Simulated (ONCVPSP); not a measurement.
# Ho: pseudopotential generation

- system: holmium (Ho, Z = 67), core [Kr] 4d10 4f10, reference valence 5s2 5p6 5d1 6s2, valence charge 11.
- method: ONCV potential, LDA (Perdew-Wang 92), scalar-relativistic, made with ONCVPSP 4.0.1

## The input
```
# ATOM AND REFERENCE CONFIGURATION
# atsym  z   nc   nv     iexc    psfile
  Ho 67.00   10    4  -001012      upf
#
#   n    l    f
    1    0    2.00
    2    0    2.00
    2    1    6.00
    3    0    2.00
    3    1    6.00
    3    2   10.00
    4    0    2.00
    4    1    6.00
    4    2   10.00
    4    3   10.00
    5    0    2.00
    5    1    6.00
    5    2    1.00
    6    0    2.00
#
# PSEUDOPOTENTIAL AND OPTIMIZATION
# lmax
    2
#
#   l,   rc,      ep,       ncon, nbas, qcut
    0    2.00    0.00    5    8    5.90
    1    1.65    0.00    4    9    5.90
    2    2.90    0.00    4    9    5.80
#
# LOCAL POTENTIAL
# lloc, lpopt,  rc(5),   dvloc0
    4    5    1.25    6.00
#
# VANDERBILT-KLEINMAN-BYLANDER PROJECTORs
# l, nproj, debl
    0    2    1.10
    1    1    0.80
    2    2    2.90
#
# MODEL CORE CHARGE
# icmod, fcfact, rcfact
    1    0.42    0.00
#
# LOG DERIVATIVE ANALYSIS
# epsh1, epsh2, depsh
   -4.00    5.00    0.02
#
# OUTPUT GRID
# rlmax, drl
    6.00    0.01
#
# TEST CONFIGURATIONS
# ncnf
    4
# nvcnf
#   n    l    f
    4
    5    0    2.00
    5    1    6.00
    5    2    1.00
    6    0    1.00
#
    4
    5    0    2.00
    5    1    6.00
    5    2    1.00
    6    0    0.00
#
    4
    5    0    2.00
    5    1    6.00
    5    2    0.00
    6    0    0.00
#
    5
    5    0    2.00
    5    1    6.00
    5    2    1.00
    6    0    0.00
    6    1    2.00
#
```

Hardware: 1 CPU thread, shared host.

Run as:
```bash
oncvpsp.x < Ho.dat > Ho.out
```

## Log (extracts)
```
ONCVPSP  (Optimized Norm-Conservinng Vanderbilt PSeudopotential)
scalar-relativistic version 4.0.1

#   n    l    f        energy (Ha)
    1    0    2.00    -2.0380070E+03
    2    0    2.00    -3.4114853E+02
    2    1    6.00    -3.0237205E+02
    3    0    2.00    -7.6403210E+01
    3    1    6.00    -6.4555355E+01
    3    2   10.00    -4.9492953E+01
    4    0    2.00    -1.5288802E+01
    4    1    6.00    -1.1382959E+01
    4    2   10.00    -6.1060704E+00
    4    3   10.00    -3.5115971E-01
    5    0    2.00    -2.0044667E+00
    5    1    6.00    -1.0748361E+00
    5    2    1.00    -8.6916526E-02
    6    0    2.00    -1.6469461E-01

Reference configufation results
  iterations    32
  all-electron total energy (Ha)   -1.26080994D+04

Begin loop to  construct optimized pseudo wave functions
and semi-local pseudopoentials for all angular momenta

Calculating optimized projector #   1

 for l=   0

    Fraction of norm inside rc  0.946146
    Optimizing pswf for qcut=   5.90 a_B^-1,  ecut=  17.43 Ha
    Residual kinetic energy error=  1.42D-04 Ha

    Energy error per electron        Cutoff
         Ha          eV             Ha
         0.01000     0.27211       11.47
         0.00100     0.02721       14.80
         0.00010     0.00272       20.68
         0.00001     0.00027       41.33

Calculating optimized projector #   2

 for l=   0

    Fraction of norm inside rc  0.057024
    Optimizing pswf for qcut=   5.90 a_B^-1,  ecut=  17.43 Ha
    Residual kinetic energy error=  5.11D-05 Ha

    Energy error per electron        Cutoff
         Ha          eV             Ha
         0.01000     0.27211        8.50
         0.00100     0.02721       13.17
         0.00010     0.00272       16.57
         0.00001     0.00027       27.76

Calculating optimized projector #   1

 for l=   1

    Fraction of norm inside rc  0.675221
    Optimizing pswf for qcut=   5.91 a_B^-1,  ecut=  17.48 Ha
    Residual kinetic energy error=  4.30D-04 Ha

    Energy error per electron        Cutoff
         Ha          eV             Ha
         0.01000     0.27211        7.13
         0.00100     0.02721       15.49
         0.00010     0.00272       59.33
         0.00001     0.00027      100.19

   Wellstate for l =  2  n =  8
     eigenvalue =   2.8131
     asymptotic potential =   3.3131
     half-point radius =  4.7961

Calculating optimized projector #   1

 for l=   2

    Fraction of norm inside rc  0.615014
    Optimizing pswf for qcut=   5.80 a_B^-1,  ecut=  16.84 Ha
    Residual kinetic energy error=  7.07D-09 Ha

    Energy error per electron        Cutoff
         Ha          eV             Ha
         0.01000     0.27211        6.47
         0.00100     0.02721        8.97
         0.00010     0.00272       11.06
         0.00001     0.00027       12.89

Calculating optimized projector #   2

 for l=   2

    Fraction of norm inside rc  0.215115
    Optimizing pswf for qcut=   5.80 a_B^-1,  ecut=  16.84 Ha
    Residual kinetic energy error=  7.35D-08 Ha

    Energy error per electron        Cutoff
         Ha          eV             Ha
         0.01000     0.27211        9.29
         0.00100     0.02721       11.57
         0.00010     0.00272       13.06
         0.00001     0.00027       14.10

Construct Vanderbilt / Kleinmman-Bylander projectors

B matrix Hermiticity error, ll=   0
   1   2    1.7136E-04

  Orthonormal projector coefficients  7.9082E+00  1.1190E+00

B matrix Hermiticity error, ll=   2
   1   2    1.1343E-04

  Orthonormal projector coefficients  3.1325E+00  8.3689E-01

Model core correction analysis
  based on d2Exc/dn_idn_j

d2excae - all-electron derivatives

   -2.387503D-02   -2.122052D-02   -7.829240D-03   -1.761211D-03
   -2.122050D-02   -2.149985D-02   -1.077251D-02   -2.836253D-03
   -7.829234D-03   -1.077244D-02   -1.081571D-02   -5.378546D-03
   -1.761193D-03   -2.836162D-03   -5.378666D-03   -4.165354D-03

d2excps - pseudofunction derivatives with no core correction

   -4.198978D-02   -3.309773D-02   -1.048357D-02   -3.137530D-03
   -3.309880D-02   -3.038944D-02   -1.335454D-02   -3.759311D-03
   -1.048390D-02   -1.335463D-02   -1.225300D-02   -5.879891D-03
   -3.137783D-03   -3.759260D-03   -5.880072D-03   -4.527902D-03

rms 2nd derivative error    6.731233E-03

Polynomial model core charge

d2excps - pseudofunction derivatives with core correction

   -2.422744D-02   -2.155746D-02   -8.025856D-03   -1.838206D-03
   -2.155742D-02   -2.188079D-02   -1.099077D-02   -2.885804D-03
   -8.025840D-03   -1.099069D-02   -1.096542D-02   -5.403831D-03
   -1.838185D-03   -2.885712D-03   -5.403953D-03   -4.173247D-03

rms 2nd derivative error    2.105743E-04

Pseudoatom total energy  -39.484907

Diagnostic tests using Vanderbilt-Kleinman-Bylander pseudopotentials
  1 or more projectors used as specified by nproj input data

   l    rcore       rmatch      e in        delta e   norm test  slope test

   0   2.0075895   2.0685442  -2.0044667   0.0000015   1.0001498   1.0001435
   0   2.0075895   2.0685442  -0.1646946   0.0000021   1.0000307   1.0000250

   1   1.6578282   1.7081635  -1.0748361  -0.0000085   0.9999969   1.0000136

   2   2.9090401   2.9973649  -0.0869165   0.0000002   1.0000161   1.0000199
   2   2.9090401   2.9973649   2.8130835   0.0000024   1.0001264   1.0001264

 Testing for bound ghosts
   n   l    E NL Schr. Eq   E Basis Diag.   E Cutoff

   1   0       -2.004465       -2.004450     65.61
   2   0       -0.164693       -0.126267     65.61

   2   1       -1.074845       -1.074608    110.07

   3   2       -0.086916       -0.085591     52.34

 Testing for highly-localized positive-energy ghosts
       l    <radius>/rc     E Basis Diag.   E Cutoff

       0        0.756518        6.103977     65.61  WARNING - GHOST(+)

Test configuration 0

   n   l     f        eae           eps        diff
   1   0  2.0000-2038.00704754
   2   0  2.0000 -341.14853075
   2   1  6.0000 -302.37205207
   3   0  2.0000  -76.40321040
   3   1  6.0000  -64.55535546
   3   2 10.0000  -49.49295312
   4   0  2.0000  -15.28880162
   4   1  6.0000  -11.38295880
   4   2 10.0000   -6.10607038
   4   3 10.0000   -0.35115971
   5   0  2.0000   -2.00446667   -2.00446521    1.46D-06
   5   1  6.0000   -1.07483609   -1.07484456   -8.47D-06
   5   2  1.0000   -0.08691653   -0.08691633    1.96D-07
   6   0  2.0000   -0.16469461   -0.16469255    2.06D-06

    Total energies and differences
      AE_ref= -1.26080994D+04  AE_tst= -1.26080994D+04  dif=  0.00D+00
      PS_ref= -3.94849075D+01  PS_tst= -3.94849075D+01  dif=  2.13D-14
      PSP excitation error= -2.13D-14

Test configuration 1

   n   l     f        eae           eps        diff
   1   0  2.0000-2038.25136923
   2   0  2.0000 -341.39163442
   2   1  6.0000 -302.61523305
   3   0  2.0000  -76.64590656
   3   1  6.0000  -64.79806027
   3   2 10.0000  -49.73564820
   4   0  2.0000  -15.53164837
   4   1  6.0000  -11.62584483
   4   2 10.0000   -6.34897252
   4   3 10.0000   -0.59394275
   5   0  2.0000   -2.24749680   -2.24944391   -1.95D-03
   5   1  6.0000   -1.31729747   -1.31865427   -1.36D-03
   5   2  1.0000   -0.31079796   -0.31127759   -4.80D-04
   6   0  1.0000   -0.36524976   -0.36551801   -2.68D-04

    Total energies and differences
      AE_ref= -1.26080994D+04  AE_tst= -1.26078367D+04  dif=  2.63D-01
      PS_ref= -3.94849075D+01  PS_tst= -3.92220270D+01  dif=  2.63D-01
      PSP excitation error= -1.68D-04

Test configuration 2

   n   l     f        eae           eps        diff
   1   0  2.0000-2038.53739701
   2   0  2.0000 -341.67580338
   2   1  6.0000 -302.89953231
   3   0  2.0000  -76.92908063
   3   1  6.0000  -65.08125254
   3   2 10.0000  -50.01887994
   4   0  2.0000  -15.81511796
   4   1  6.0000  -11.90941011
   4   2 10.0000   -6.63261664
   4   3 10.0000   -0.87728709
   5   0  2.0000   -2.53117133   -2.53728462   -6.11D-03
   5   1  6.0000   -1.59909823   -1.60353156   -4.43D-03
   5   2  1.0000   -0.56643366   -0.56845117   -2.02D-03

    Total energies and differences
      AE_ref= -1.26080994D+04  AE_tst= -1.26073636D+04  dif=  7.36D-01
      PS_ref= -3.94849075D+01  PS_tst= -3.87480834D+01  dif=  7.37D-01
      PSP excitation error= -9.99D-04

Test configuration 3

psatom: WARNING lschvkbb convergence error n,l,iter=   3   2   4
ea(ii),et,emin,emax -9.513615E-02 -1.046498E-01 -1.046498E-01 -1.046498E-01
run_config: WARNING for fully non-local PS atom, stg. 1
 WARNING no output for configuration 4

Test configuration 4

   n   l     f        eae           eps        diff
   1   0  2.0000-2038.10587982
   2   0  2.0000 -341.24638106
   2   1  6.0000 -302.46988651
   3   0  2.0000  -76.50074858
   3   1  6.0000  -64.65288850
   3   2 10.0000  -49.59049708
   4   0  2.0000  -15.38671292
   4   1  6.0000  -11.48093345
   4   2 10.0000   -6.20410065
   4   3 10.0000   -0.44909121
   5   0  2.0000   -2.10307750   -2.10243281    6.45D-04
   5   1  6.0000   -1.17212880   -1.17094216    1.19D-03
   5   2  1.0000   -0.16328908   -0.16181632    1.47D-03
   6   1  2.0000   -0.09234376   -0.09261736   -2.74D-04

    Total energies and differences
      AE_ref= -1.26080994D+04  AE_tst= -1.26078578D+04  dif=  2.42D-01
      PS_ref= -3.94849075D+01  PS_tst= -3.92454061D+01  dif=  2.40D-01
      PSP excitation error=  2.11D-03
```

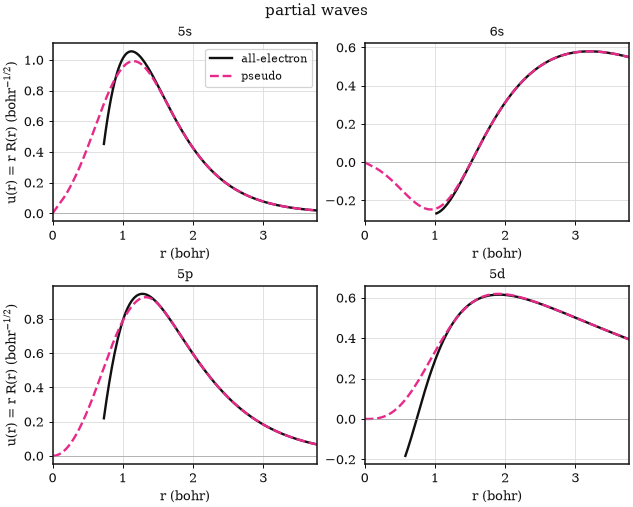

Figure 1. Partial waves u(r) = r R(r), all-electron (solid) and pseudo (dashed). The innermost oscillations of some all-electron curves aren't drawn. Reference configuration 5s2 5p6 5d1 6s2.

- Matching radii: 5s at 2.00 bohr; 6s at 2.00 bohr; 5p at 1.65 bohr; 5d at 2.90 bohr. The curves merge smoothly, so the plot gives these only roughly.
- Nodes of the pseudo-waves: 5s has no node; 6s has a node at about 1.5 bohr; 5p has no node; 5d has no node. A node in 6s is expected, since a lower shell of the same l is also in the valence and the two must stay orthogonal.
- Cutoffs needed: 15 Ha (loose) and 59 Ha (tight), as the cutoffs at which the residual kinetic energy of the hardest occupied pseudo-wave falls to 1 and 0.1 mHa per electron.

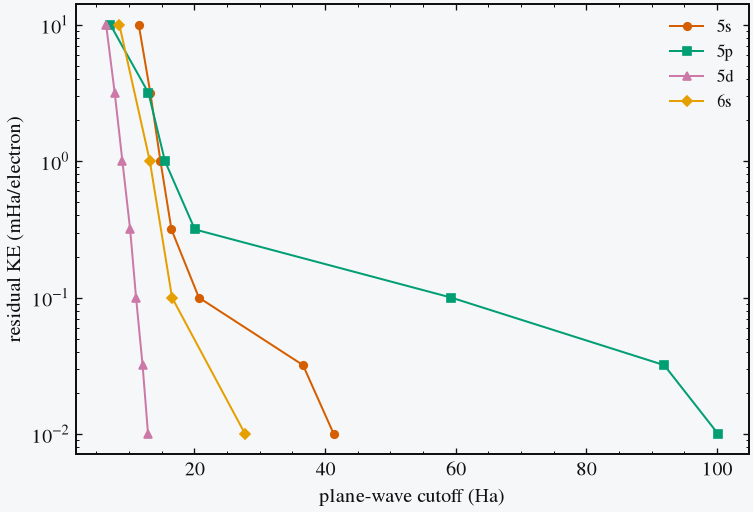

Figure 2. Residual kinetic energy of the pseudo-waves (the first of each channel, and further valence shells) beyond the plane-wave cutoff, as the generator prints it.

- Cutoffs for 1 mHa per electron: 5p: 15 Ha; 5s: 15 Ha; 6s: 13 Ha; 5d: 9.0 Ha.
- Cutoffs for the occupied states: 15 Ha for 1 mHa and 59 Ha for 0.1 mHa per electron. The first is set by 5p.

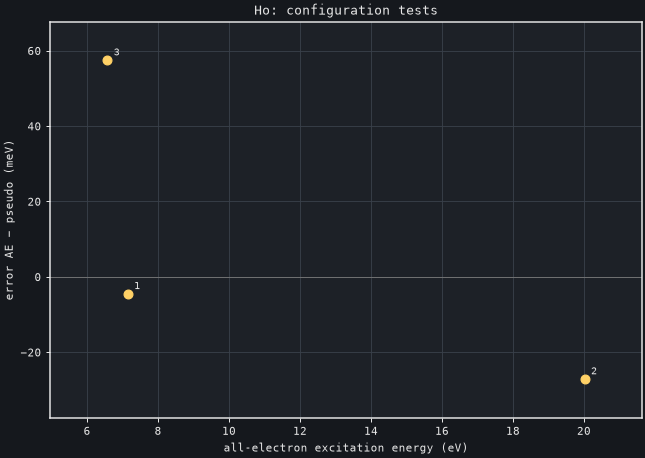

Figure 3. Errors, all-electron minus pseudo, of the energies of valence configurations relative to the unpolarised reference 5s2 5p6 5d1 6s2. Points: 1 = 5s2 5p6 5d1 6s1; 2 = 5s2 5p6 5d1 6s0; 3 = 5s2 5p6 5d1 6s0 6p2. Not all tests gave a result: 1 of 4 tests not solved.

- Worst configuration: 5s2 5p6 5d1 6s0 6p2 (neutral): the error is +57 meV on an all-electron energy of +6.57 eV relative to the reference, or 0.87 %.
- Configurations within 10 meV and within 50 meV: 1 and 2 of 3.
- Errors in meV: 5s2 5p6 5d1 6s1: -4.6; 5s2 5p6 5d1 6s0: -27; 5s2 5p6 5d1 6s0 6p2: +57.

## Summary

- outcome: generated
- cutoffs needed: 15 Ha and 59 Ha (the cutoffs at which the residual kinetic energy of the hardest occupied pseudo-wave falls to 1 and 0.1 mHa per electron)
- ghost test: no bound ghost flagged; GHOST(+) flagged for s at 166.1 eV
- configuration tests: 1 of 4 tests not solved
- rms error of d²Exc/dni dnj: 6.73 mHa without and 0.21 mHa with the model core
- largest excitation error among the tests solved: +57 meV (all-electron minus pseudo) for 5s2 5p6 5d1 6s0 6p2
- range over which the phases arctan(r R′/R) at the test radius agree within 0.05 rad (a looser test near the poles than one of phase shifts): s: over the whole range computed; p: up to about 1.5 Ha; d: up to about 4.5 Ha; f: not judged, local potential alone
- wall time: 4.5 s

## Remarks

Warnings of the program, in the generation or the tests: psatom: WARNING lschvkbb convergence error n,l,iter= 3 2 4. The open f shell is frozen into the core, so the potential fits one valence alone and carries no f magnetism.
